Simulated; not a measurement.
# Molecular dynamics of GaNH4SCl2 (part 1 of 3)

System: GaNH4SCl2.
Method: RKS B3LYP-D4/def2-SVP.

It belongs to a series of runs on one base structure; here: dynamics from the highest image of the converged band. Figures and captions count atoms from 1; the log counts them from 0 in places.

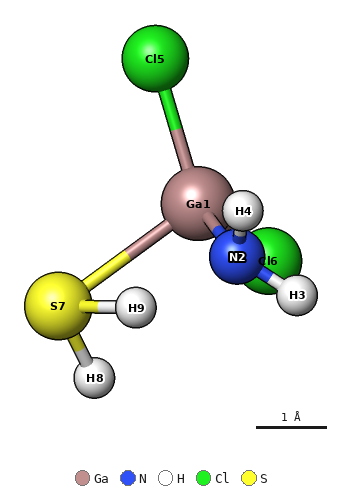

*The starting structure (ball-and-stick view, seen at a tilt; atoms are numbered from 1 in the order of the input). Sticks mark near contacts.*

Bond lengths as drawn: Cl–Ga 2.16 to 2.17 Å, Ga–N 1.92 Å, Ga–S 2.52 Å, H–N 1.02 Å and H–S 1.35 to 1.49 Å.

### The input
```yaml
crystal:
  periodic: [false, false, false]
  atoms:
    - { symbol: Ga, position_ang: [-0.08224, 0.263228, 0.157753] }
    - { symbol: "N", position_ang: [-0.117106, 0.095649, 2.070257] }
    - { symbol: H, position_ang: [-0.835044, -0.527325, 2.443688] }
    - { symbol: H, position_ang: [0.77067, -0.149173, 2.512374] }
    - { symbol: Cl, position_ang: [1.859012, 0.149438, -0.788872] }
    - { symbol: Cl, position_ang: [-1.841038, -0.517015, -0.844717] }
    - { symbol: S, position_ang: [-0.575733, 2.661514, 0.757936] }
    - { symbol: H, position_ang: [-1.912864, 2.476807, 0.649189] }
    - { symbol: H, position_ang: [-0.446758, 1.688474, 1.873795] }
basis:
  gaussian: { orbitals: def2-SVP }
hamiltonian:
  xc: b3lyp
  dispersion: d4
md:
  timestep: 0.5
  n_steps: 200
  ensemble: nve
  temperature: 100.0
  initial_velocities: maxwell_boltzmann
  seed: 2481
```

Launched with:
```bash
dft run input.yaml --threads 4 --pin off --max-ram 5120MiB --backend cpu --events-out ev --progress --plain --runs-dir out
```

### What the program printed
```
Engine: dft, aarch64-unknown-linux-gnu
Functional definition: B3LYP
  parameter a0 = 0.2
  parameter ax = 0.72
  parameter ac = 0.81
  exchange = (1 - a0 - ax)*slater_x + ax*b88_x + a0*exact_x
  correlation = (1 - ac)*vwn_rpa_c + ac*lyp_c
1220 factors; integrals over basis functions are off by at most 5.4e-4 eV
mean field evaluation 1: about -89794.2019 eV, gradient 6.0e1 eV
mean field evaluation 2: about -89777.5658 eV, gradient 1.0e2 eV
mean field evaluation 4: about -89801.1311 eV, gradient 6.3e0 eV
mean field evaluation 8: about -89801.2221 eV, gradient 2.4e-1 eV
mean field evaluation 16: about -89801.2223 eV, gradient 1.2e-5 eV
mean field -89801.22225683 eV, -3300.1340484838 hartree, gradient 1.2e-5 eV, S^2 0.000000; 0 other end points of the search recorded, 0 dependent functions left out
the calculation of the forces begins
reference -89801.22251372 eV, -3300.1340579245 hartree; 46, 46 occupied and 74, 74 virtual orbitals, 1220 factors
md step     0: t =     0.00 fs  T =   100.0 K  F+E_penalty+E_count = -89801.71514869 eV  E_kin = 0.090482 eV  conserved = -89801.62466669 eV  (28 SCF iters)
these checks for a lower state are left out or cut short: starts, cluster_reference, orbital_swaps, neighbouring_geometries, increment
1220 factors; integrals over basis functions are off by at most 5.4e-4 eV
mean field -89801.21963449 eV, -3300.1339521146 hartree, gradient 1.0e-5 eV, S^2 0.000000; 0 other end points of the search recorded, 0 dependent functions left out
the calculation of the forces begins
reference -89801.21989130 eV, -3300.1339615521 hartree; 46, 46 occupied and 74, 74 virtual orbitals, 1220 factors
md step     1: t =     0.50 fs  T =    97.2 K  F+E_penalty+E_count = -89801.71260430 eV  E_kin = 0.087987 eV  conserved = -89801.62461725 eV  (25 SCF iters)
[... from here on the SCF iterations and repeated set-up lines of each step are left out, up to the last step ...]
md step     2: t =     1.00 fs  T =    90.2 K  F+E_penalty+E_count = -89801.70611635 eV  E_kin = 0.081657 eV  conserved = -89801.62445921 eV  (25 SCF iters)
md step     3: t =     1.50 fs  T =    81.7 K  F+E_penalty+E_count = -89801.69817956 eV  E_kin = 0.073920 eV  conserved = -89801.62425968 eV  (25 SCF iters)
md step     4: t =     2.00 fs  T =    74.9 K  F+E_penalty+E_count = -89801.69188288 eV  E_kin = 0.067762 eV  conserved = -89801.62412080 eV  (24 SCF iters)
md step     5: t =     2.50 fs  T =    72.1 K  F+E_penalty+E_count = -89801.68936050 eV  E_kin = 0.065244 eV  conserved = -89801.62411697 eV  (24 SCF iters)
md step     6: t =     3.00 fs  T =    73.4 K  F+E_penalty+E_count = -89801.69067353 eV  E_kin = 0.066429 eV  conserved = -89801.62424422 eV  (24 SCF iters)
md step     7: t =     3.50 fs  T =    76.8 K  F+E_penalty+E_count = -89801.69387548 eV  E_kin = 0.069453 eV  conserved = -89801.62442245 eV  (24 SCF iters)
md step     8: t =     4.00 fs  T =    79.2 K  F+E_penalty+E_count = -89801.69620636 eV  E_kin = 0.071653 eV  conserved = -89801.62455363 eV  (24 SCF iters)
md step     9: t =     4.50 fs  T =    78.5 K  F+E_penalty+E_count = -89801.69558585 eV  E_kin = 0.071007 eV  conserved = -89801.62457927 eV  (24 SCF iters)
md step    10: t =     5.00 fs  T =    74.1 K  F+E_penalty+E_count = -89801.69153688 eV  E_kin = 0.067036 eV  conserved = -89801.62450104 eV  (24 SCF iters)
md step    11: t =     5.50 fs  T =    67.2 K  F+E_penalty+E_count = -89801.68520645 eV  E_kin = 0.060844 eV  conserved = -89801.62436279 eV  (24 SCF iters)
md step    12: t =     6.00 fs  T =    60.2 K  F+E_penalty+E_count = -89801.67871119 eV  E_kin = 0.054489 eV  conserved = -89801.62422223 eV  (24 SCF iters)
md step    13: t =     6.50 fs  T =    55.4 K  F+E_penalty+E_count = -89801.67423960 eV  E_kin = 0.050112 eV  conserved = -89801.62412801 eV  (24 SCF iters)
md step    14: t =     7.00 fs  T =    54.3 K  F+E_penalty+E_count = -89801.67326984 eV  E_kin = 0.049161 eV  conserved = -89801.62410933 eV  (24 SCF iters)
md step    15: t =     7.50 fs  T =    57.4 K  F+E_penalty+E_count = -89801.67609262 eV  E_kin = 0.051920 eV  conserved = -89801.62417289 eV  (25 SCF iters)
md step    16: t =     8.00 fs  T =    63.4 K  F+E_penalty+E_count = -89801.68170729 eV  E_kin = 0.057406 eV  conserved = -89801.62430142 eV  (25 SCF iters)
md step    17: t =     8.50 fs  T =    70.3 K  F+E_penalty+E_count = -89801.68810443 eV  E_kin = 0.063648 eV  conserved = -89801.62445616 eV  (25 SCF iters)
md step    18: t =     9.00 fs  T =    75.5 K  F+E_penalty+E_count = -89801.69289897 eV  E_kin = 0.068318 eV  conserved = -89801.62458134 eV  (25 SCF iters)
md step    19: t =     9.50 fs  T =    76.9 K  F+E_penalty+E_count = -89801.69420717 eV  E_kin = 0.069586 eV  conserved = -89801.62462152 eV  (25 SCF iters)
md step    20: t =    10.00 fs  T =    74.0 K  F+E_penalty+E_count = -89801.69149961 eV  E_kin = 0.066953 eV  conserved = -89801.62454709 eV  (25 SCF iters)
md step    21: t =    10.50 fs  T =    68.1 K  F+E_penalty+E_count = -89801.68601776 eV  E_kin = 0.061635 eV  conserved = -89801.62438249 eV  (26 SCF iters)
md step    22: t =    11.00 fs  T =    62.1 K  F+E_penalty+E_count = -89801.68035497 eV  E_kin = 0.056145 eV  conserved = -89801.62420978 eV  (29 SCF iters)
md step    23: t =    11.50 fs  T =    58.6 K  F+E_penalty+E_count = -89801.67718705 eV  E_kin = 0.053059 eV  conserved = -89801.62412788 eV  (25 SCF iters)
md step    24: t =    12.00 fs  T =    59.2 K  F+E_penalty+E_count = -89801.67777541 eV  E_kin = 0.053588 eV  conserved = -89801.62418730 eV  (25 SCF iters)
md step    25: t =    12.50 fs  T =    62.8 K  F+E_penalty+E_count = -89801.68121265 eV  E_kin = 0.056861 eV  conserved = -89801.62435192 eV  (25 SCF iters)
md step    26: t =    13.00 fs  T =    66.8 K  F+E_penalty+E_count = -89801.68496367 eV  E_kin = 0.060439 eV  conserved = -89801.62452484 eV  (24 SCF iters)
md step    27: t =    13.50 fs  T =    68.2 K  F+E_penalty+E_count = -89801.68632555 eV  E_kin = 0.061711 eV  conserved = -89801.62461466 eV  (25 SCF iters)
md step    28: t =    14.00 fs  T =    65.5 K  F+E_penalty+E_count = -89801.68383538 eV  E_kin = 0.059251 eV  conserved = -89801.62458484 eV  (25 SCF iters)
md step    29: t =    14.50 fs  T =    59.0 K  F+E_penalty+E_count = -89801.67786676 eV  E_kin = 0.053407 eV  conserved = -89801.62445966 eV  (24 SCF iters)
md step    30: t =    15.00 fs  T =    50.8 K  F+E_penalty+E_count = -89801.67029829 eV  E_kin = 0.046001 eV  conserved = -89801.62429718 eV  (24 SCF iters)
md step    31: t =    15.50 fs  T =    43.6 K  F+E_penalty+E_count = -89801.66363160 eV  E_kin = 0.039473 eV  conserved = -89801.62415836 eV  (24 SCF iters)
md step    32: t =    16.00 fs  T =    39.7 K  F+E_penalty+E_count = -89801.66003244 eV  E_kin = 0.035945 eV  conserved = -89801.62408710 eV  (24 SCF iters)
md step    33: t =    16.50 fs  T =    40.4 K  F+E_penalty+E_count = -89801.66062189 eV  E_kin = 0.036519 eV  conserved = -89801.62410263 eV  (21 SCF iters)
md step    34: t =    17.00 fs  T =    45.3 K  F+E_penalty+E_count = -89801.66515797 eV  E_kin = 0.040959 eV  conserved = -89801.62419898 eV  (24 SCF iters)
md step    35: t =    17.50 fs  T =    52.8 K  F+E_penalty+E_count = -89801.67212855 eV  E_kin = 0.047781 eV  conserved = -89801.62434719 eV  (25 SCF iters)
md step    36: t =    18.00 fs  T =    60.5 K  F+E_penalty+E_count = -89801.67922067 eV  E_kin = 0.054721 eV  conserved = -89801.62449934 eV  (24 SCF iters)
md step    37: t =    18.50 fs  T =    65.7 K  F+E_penalty+E_count = -89801.68408948 eV  E_kin = 0.059491 eV  conserved = -89801.62459851 eV  (25 SCF iters)
md step    38: t =    19.00 fs  T =    67.0 K  F+E_penalty+E_count = -89801.68525542 eV  E_kin = 0.060658 eV  conserved = -89801.62459717 eV  (25 SCF iters)
md step    39: t =    19.50 fs  T =    64.5 K  F+E_penalty+E_count = -89801.68281826 eV  E_kin = 0.058333 eV  conserved = -89801.62448536 eV  (25 SCF iters)
md step    40: t =    20.00 fs  T =    60.0 K  F+E_penalty+E_count = -89801.67856950 eV  E_kin = 0.054259 eV  conserved = -89801.62431030 eV  (25 SCF iters)
md step    41: t =    20.50 fs  T =    56.4 K  F+E_penalty+E_count = -89801.67523189 eV  E_kin = 0.051067 eV  conserved = -89801.62416462 eV  (25 SCF iters)
md step    42: t =    21.00 fs  T =    56.3 K  F+E_penalty+E_count = -89801.67504155 eV  E_kin = 0.050908 eV  conserved = -89801.62413398 eV  (25 SCF iters)
md step    43: t =    21.50 fs  T =    59.9 K  F+E_penalty+E_count = -89801.67846109 eV  E_kin = 0.054223 eV  conserved = -89801.62423785 eV  (25 SCF iters)
md step    44: t =    22.00 fs  T =    65.7 K  F+E_penalty+E_count = -89801.68389057 eV  E_kin = 0.059476 eV  conserved = -89801.62441493 eV  (25 SCF iters)
md step    45: t =    22.50 fs  T =    70.8 K  F+E_penalty+E_count = -89801.68858792 eV  E_kin = 0.064021 eV  conserved = -89801.62456652 eV  (25 SCF iters)
md step    46: t =    23.00 fs  T =    72.4 K  F+E_penalty+E_count = -89801.69015697 eV  E_kin = 0.065536 eV  conserved = -89801.62462112 eV  (29 SCF iters)
md step    47: t =    23.50 fs  T =    69.7 K  F+E_penalty+E_count = -89801.68766464 eV  E_kin = 0.063099 eV  conserved = -89801.62456559 eV  (25 SCF iters)
md step    48: t =    24.00 fs  T =    63.5 K  F+E_penalty+E_count = -89801.68188159 eV  E_kin = 0.057444 eV  conserved = -89801.62443743 eV  (25 SCF iters)
md step    49: t =    24.50 fs  T =    55.8 K  F+E_penalty+E_count = -89801.67474603 eV  E_kin = 0.050453 eV  conserved = -89801.62429299 eV  (24 SCF iters)
md step    50: t =    25.00 fs  T =    49.0 K  F+E_penalty+E_count = -89801.66849289 eV  E_kin = 0.044310 eV  conserved = -89801.62418250 eV  (24 SCF iters)
md step    51: t =    25.50 fs  T =    45.0 K  F+E_penalty+E_count = -89801.66485458 eV  E_kin = 0.040718 eV  conserved = -89801.62413654 eV  (24 SCF iters)
md step    52: t =    26.00 fs  T =    44.6 K  F+E_penalty+E_count = -89801.66455927 eV  E_kin = 0.040396 eV  conserved = -89801.62416365 eV  (24 SCF iters)
md step    53: t =    26.50 fs  T =    47.4 K  F+E_penalty+E_count = -89801.66718392 eV  E_kin = 0.042932 eV  conserved = -89801.62425236 eV  (25 SCF iters)
md step    54: t =    27.00 fs  T =    51.9 K  F+E_penalty+E_count = -89801.67133844 eV  E_kin = 0.046964 eV  conserved = -89801.62437397 eV  (25 SCF iters)
md step    55: t =    27.50 fs  T =    56.0 K  F+E_penalty+E_count = -89801.67513560 eV  E_kin = 0.050650 eV  conserved = -89801.62448581 eV  (24 SCF iters)
md step    56: t =    28.00 fs  T =    57.8 K  F+E_penalty+E_count = -89801.67687525 eV  E_kin = 0.052335 eV  conserved = -89801.62454043 eV  (25 SCF iters)
md step    57: t =    28.50 fs  T =    56.7 K  F+E_penalty+E_count = -89801.67578280 eV  E_kin = 0.051279 eV  conserved = -89801.62450417 eV  (25 SCF iters)
md step    58: t =    29.00 fs  T =    53.2 K  F+E_penalty+E_count = -89801.67250532 eV  E_kin = 0.048124 eV  conserved = -89801.62438113 eV  (25 SCF iters)
md step    59: t =    29.50 fs  T =    49.5 K  F+E_penalty+E_count = -89801.66900675 eV  E_kin = 0.044780 eV  conserved = -89801.62422629 eV  (24 SCF iters)
md step    60: t =    30.00 fs  T =    48.2 K  F+E_penalty+E_count = -89801.66769786 eV  E_kin = 0.043572 eV  conserved = -89801.62412604 eV  (24 SCF iters)
md step    61: t =    30.50 fs  T =    50.8 K  F+E_penalty+E_count = -89801.67012400 eV  E_kin = 0.045979 eV  conserved = -89801.62414500 eV  (25 SCF iters)
md step    62: t =    31.00 fs  T =    57.2 K  F+E_penalty+E_count = -89801.67599257 eV  E_kin = 0.051712 eV  conserved = -89801.62428019 eV  (25 SCF iters)
md step    63: t =    31.50 fs  T =    64.9 K  F+E_penalty+E_count = -89801.68322540 eV  E_kin = 0.058766 eV  conserved = -89801.62445979 eV  (25 SCF iters)
md step    64: t =    32.00 fs  T =    71.2 K  F+E_penalty+E_count = -89801.68903690 eV  E_kin = 0.064443 eV  conserved = -89801.62459344 eV  (25 SCF iters)
md step    65: t =    32.50 fs  T =    73.7 K  F+E_penalty+E_count = -89801.69131558 eV  E_kin = 0.066690 eV  conserved = -89801.62462583 eV  (25 SCF iters)
md step    66: t =    33.00 fs  T =    71.8 K  F+E_penalty+E_count = -89801.68949387 eV  E_kin = 0.064935 eV  conserved = -89801.62455841 eV  (25 SCF iters)
md step    67: t =    33.50 fs  T =    66.5 K  F+E_penalty+E_count = -89801.68456470 eV  E_kin = 0.060131 eV  conserved = -89801.62443366 eV  (25 SCF iters)
md step    68: t =    34.00 fs  T =    59.8 K  F+E_penalty+E_count = -89801.67845275 eV  E_kin = 0.054148 eV  conserved = -89801.62430491 eV  (25 SCF iters)
md step    69: t =    34.50 fs  T =    54.1 K  F+E_penalty+E_count = -89801.67318204 eV  E_kin = 0.048967 eV  conserved = -89801.62421473 eV  (25 SCF iters)
md step    70: t =    35.00 fs  T =    50.8 K  F+E_penalty+E_count = -89801.67019411 eV  E_kin = 0.046009 eV  conserved = -89801.62418519 eV  (29 SCF iters)
md step    71: t =    35.50 fs  T =    50.6 K  F+E_penalty+E_count = -89801.66997933 eV  E_kin = 0.045761 eV  conserved = -89801.62421880 eV  (25 SCF iters)
md step    72: t =    36.00 fs  T =    52.7 K  F+E_penalty+E_count = -89801.67202931 eV  E_kin = 0.047728 eV  conserved = -89801.62430104 eV  (25 SCF iters)
md step    73: t =    36.50 fs  T =    56.0 K  F+E_penalty+E_count = -89801.67506887 eV  E_kin = 0.050665 eV  conserved = -89801.62440384 eV  (24 SCF iters)
md step    74: t =    37.00 fs  T =    58.6 K  F+E_penalty+E_count = -89801.67751815 eV  E_kin = 0.053030 eV  conserved = -89801.62448804 eV  (25 SCF iters)
md step    75: t =    37.50 fs  T =    59.2 K  F+E_penalty+E_count = -89801.67811946 eV  E_kin = 0.053606 eV  conserved = -89801.62451304 eV  (25 SCF iters)
md step    76: t =    38.00 fs  T =    57.6 K  F+E_penalty+E_count = -89801.67656344 eV  E_kin = 0.052108 eV  conserved = -89801.62445540 eV  (25 SCF iters)
md step    77: t =    38.50 fs  T =    54.7 K  F+E_penalty+E_count = -89801.67382056 eV  E_kin = 0.049490 eV  conserved = -89801.62433102 eV  (24 SCF iters)
md step    78: t =    39.00 fs  T =    52.7 K  F+E_penalty+E_count = -89801.67185826 eV  E_kin = 0.047657 eV  conserved = -89801.62420131 eV  (24 SCF iters)
md step    79: t =    39.50 fs  T =    53.6 K  F+E_penalty+E_count = -89801.67268107 eV  E_kin = 0.048535 eV  conserved = -89801.62414596 eV  (25 SCF iters)
md step    80: t =    40.00 fs  T =    58.5 K  F+E_penalty+E_count = -89801.67712625 eV  E_kin = 0.052916 eV  conserved = -89801.62421049 eV  (25 SCF iters)
md step    81: t =    40.50 fs  T =    66.1 K  F+E_penalty+E_count = -89801.68419083 eV  E_kin = 0.059821 eV  conserved = -89801.62436967 eV  (24 SCF iters)
md step    82: t =    41.00 fs  T =    73.9 K  F+E_penalty+E_count = -89801.69141649 eV  E_kin = 0.066875 eV  conserved = -89801.62454195 eV  (23 SCF iters)
md step    83: t =    41.50 fs  T =    79.0 K  F+E_penalty+E_count = -89801.69611495 eV  E_kin = 0.071470 eV  conserved = -89801.62464447 eV  (25 SCF iters)
md step    84: t =    42.00 fs  T =    79.6 K  F+E_penalty+E_count = -89801.69663652 eV  E_kin = 0.071997 eV  conserved = -89801.62463993 eV  (25 SCF iters)
md step    85: t =    42.50 fs  T =    75.6 K  F+E_penalty+E_count = -89801.69297091 eV  E_kin = 0.068425 eV  conserved = -89801.62454562 eV  (25 SCF iters)
md step    86: t =    43.00 fs  T =    68.6 K  F+E_penalty+E_count = -89801.68651715 eV  E_kin = 0.062106 eV  conserved = -89801.62441092 eV  (24 SCF iters)
md step    87: t =    43.50 fs  T =    60.8 K  F+E_penalty+E_count = -89801.67934347 eV  E_kin = 0.055057 eV  conserved = -89801.62428683 eV  (24 SCF iters)
md step    88: t =    44.00 fs  T =    54.4 K  F+E_penalty+E_count = -89801.67338784 eV  E_kin = 0.049180 eV  conserved = -89801.62420784 eV  (24 SCF iters)
md step    89: t =    44.50 fs  T =    50.5 K  F+E_penalty+E_count = -89801.66989525 eV  E_kin = 0.045707 eV  conserved = -89801.62418863 eV  (24 SCF iters)
md step    90: t =    45.00 fs  T =    49.7 K  F+E_penalty+E_count = -89801.66917294 eV  E_kin = 0.044947 eV  conserved = -89801.62422590 eV  (24 SCF iters)
md step    91: t =    45.50 fs  T =    51.2 K  F+E_penalty+E_count = -89801.67063182 eV  E_kin = 0.046328 eV  conserved = -89801.62430390 eV  (24 SCF iters)
md step    92: t =    46.00 fs  T =    53.8 K  F+E_penalty+E_count = -89801.67305114 eV  E_kin = 0.048657 eV  conserved = -89801.62439463 eV  (24 SCF iters)
md step    93: t =    46.50 fs  T =    55.9 K  F+E_penalty+E_count = -89801.67503417 eV  E_kin = 0.050572 eV  conserved = -89801.62446179 eV  (25 SCF iters)
md step    94: t =    47.00 fs  T =    56.5 K  F+E_penalty+E_count = -89801.67558383 eV  E_kin = 0.051113 eV  conserved = -89801.62447117 eV  (29 SCF iters)
md step    95: t =    47.50 fs  T =    55.5 K  F+E_penalty+E_count = -89801.67462319 eV  E_kin = 0.050214 eV  conserved = -89801.62440930 eV  (25 SCF iters)
md step    96: t =    48.00 fs  T =    54.0 K  F+E_penalty+E_count = -89801.67316995 eV  E_kin = 0.048868 eV  conserved = -89801.62430237 eV  (25 SCF iters)
md step    97: t =    48.50 fs  T =    53.8 K  F+E_penalty+E_count = -89801.67290503 eV  E_kin = 0.048691 eV  conserved = -89801.62421396 eV  (25 SCF iters)
md step    98: t =    49.00 fs  T =    56.3 K  F+E_penalty+E_count = -89801.67519351 eV  E_kin = 0.050982 eV  conserved = -89801.62421129 eV  (25 SCF iters)
md step    99: t =    49.50 fs  T =    61.6 K  F+E_penalty+E_count = -89801.68008007 eV  E_kin = 0.055764 eV  conserved = -89801.62431621 eV  (25 SCF iters)
md step   100: t =    50.00 fs  T =    68.0 K  F+E_penalty+E_count = -89801.68597449 eV  E_kin = 0.061492 eV  conserved = -89801.62448291 eV  (25 SCF iters)
md step   101: t =    50.50 fs  T =    72.6 K  F+E_penalty+E_count = -89801.69034420 eV  E_kin = 0.065718 eV  conserved = -89801.62462594 eV  (25 SCF iters)
md step   102: t =    51.00 fs  T =    73.3 K  F+E_penalty+E_count = -89801.69100387 eV  E_kin = 0.066329 eV  conserved = -89801.62467474 eV  (31 SCF iters)
md step   103: t =    51.50 fs  T =    69.2 K  F+E_penalty+E_count = -89801.68719526 eV  E_kin = 0.062584 eV  conserved = -89801.62461128 eV  (25 SCF iters)
md step   104: t =    52.00 fs  T =    61.2 K  F+E_penalty+E_count = -89801.67988772 eV  E_kin = 0.055419 eV  conserved = -89801.62446860 eV  (25 SCF iters)
md step   105: t =    52.50 fs  T =    51.9 K  F+E_penalty+E_count = -89801.67129382 eV  E_kin = 0.046990 eV  conserved = -89801.62430408 eV  (25 SCF iters)
md step   106: t =    53.00 fs  T =    44.0 K  F+E_penalty+E_count = -89801.66398916 eV  E_kin = 0.039818 eV  conserved = -89801.62417139 eV  (25 SCF iters)
md step   107: t =    53.50 fs  T =    39.7 K  F+E_penalty+E_count = -89801.66006508 eV  E_kin = 0.035960 eV  conserved = -89801.62410547 eV  (25 SCF iters)
```

A run of the B3LYP-D4/def2-SVP dynamics calculation behind this (9 atoms in its input) took 8 min of wall time on 4 threads of Intel Xeon Platinum 8259CL (Skylake/Cascade Lake), with a peak memory of 0.36 GiB. The host was shared with other jobs. The program was a development build.
